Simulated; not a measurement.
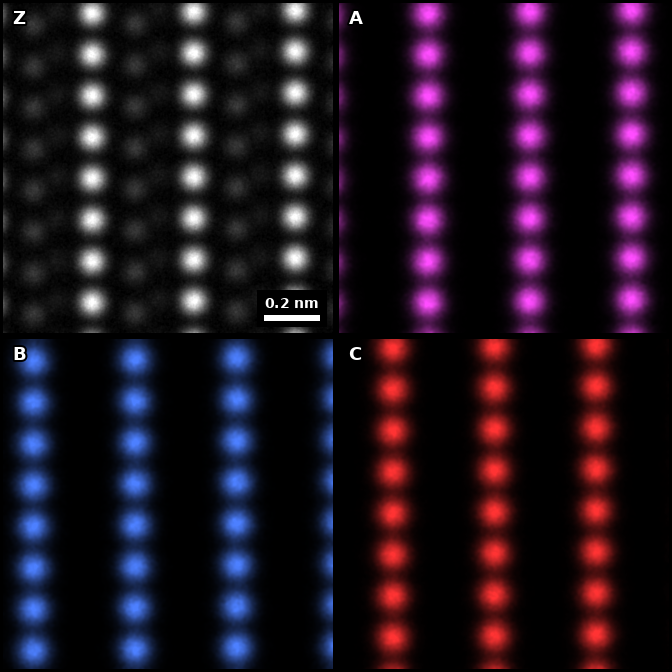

BaSO (I4mm, No. 107) along [211]. Panel Z: Simulated incoherent Z contrast: every atom adds Z^1.6 spread by a probe of 0.66 Å full width; channelling and multiple scattering are left out. The display is stretched by a gamma of 0.8; percentages refer to the linear signal. Shot noise was added. The other panels are simulated element maps (the number of atoms of one element along the beam, blurred by 0.9 Å, with counting noise; each on its own scale, no channelling). Structure: the geometry relaxed with DFT PBEsol, scalar-relativistic, plane waves, PAW; the starting structure was generated, so it need not be a known form of this composition.

```xyz
6
Lattice="4.2907 0.0000 0.0000 0.0000 4.2907 0.0000 0.0000 0.0000 7.2564" Properties=species:S:1:pos:R:3 pbc="T T T"
Ba    2.1454    2.1454    3.4444
S     0.0000    0.0000    2.8857
O     2.1454    2.1454    0.9263
Ba    0.0000    0.0000    7.0726
S     2.1454    2.1454    6.5139
O     0.0000    0.0000    4.5544
```

Which element does each lettered map show?

Answer. A: Ba, B: S, C: O. The projected cell (1.50 × 3.69 Å, 91°) holds 3 columns: 1 of Ba, 1 of S and 1 of O. No column is shared by two of the mapped elements.

Cost: the PBEsol cell relaxation behind this (3 atoms in its input) took 56 s on one thread (processor not recorded). The program was a development build.
